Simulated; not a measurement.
The calculation's input:

```
crystal:
  periodic: [false, false, false]
  atoms:
    - { symbol: Al, position_ang: [0.033445, -0.472468, -0.104407] }
    - { symbol: H, position_ang: [-0.350678, -0.211535, 2.607998] }
    - { symbol: H, position_ang: [1.4604, 0.082469, -0.590498] }
    - { symbol: F, position_ang: [-1.32816, 0.362586, -0.603311] }
    - { symbol: F, position_ang: [0.072493, 0.238949, 1.905217] }
magnetization:
  spin_polarized: true
  initial_magnetization: 1
basis:
  gaussian: { orbitals: def2-SVP }
hamiltonian:
  xc: b3lyp
  dispersion: d4
relax:
  f_tol: 0.03
  max_steps: 50
output:
  orbitals: {}
```

Launched as:

```sh
dft run input.yaml --threads 2 --pin off --max-ram 3072MiB --backend cpu --events-out ev --progress --plain --runs-dir out
```

The fields are those of the run's last geometry, not of the input's.

Computed with an electronic-structure code, UKS B3LYP-D4/def2-SVP.

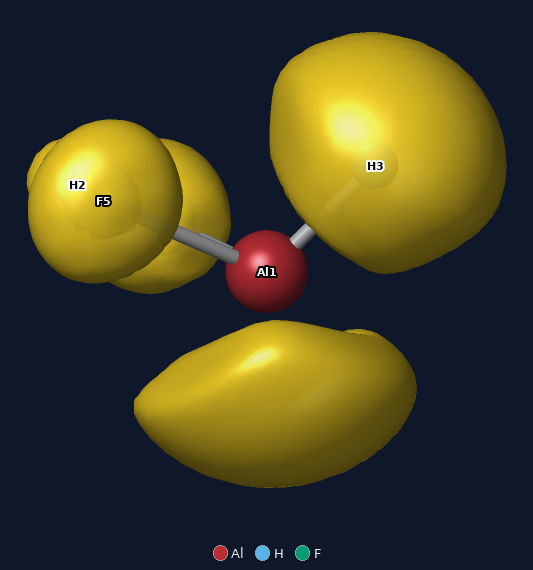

AlF₂H₂ (doublet). Isosurface of the ELF at 0.75 (yellow), seen from one side. Only the valence region is drawn (cores and ρ < 0.01 e/Å³ removed).

Q: What do the ELF domains correspond to?

A: The surface consists of one region around a hydrogen nucleus, one lobe on Al, pointing away from the bonds (non-bonding electrons), one region wrapped around F (its valence shell) and one joined region spread over several atoms (F, H), in which their bonds and any lone pairs are merged.

Values along some short contacts:
Al–F (1.75 Å): the ELF peaks at about 0.85 in the valence shell of F, 0.6 Å from its nucleus, and is about 0.30 at the midpoint. F–H (0.97 Å): the ELF climbs to about 1 towards the hydrogen, as it does in any bond to H; an ordinary covalent bond to hydrogen.

The B3LYP-D4/def2-SVP relaxation behind this (5 atoms in its input) needed 16 s on 2 threads of Arm Neoverse V2, with a peak memory of 0.13 GiB. The host was shared with other jobs. The program was a development build.
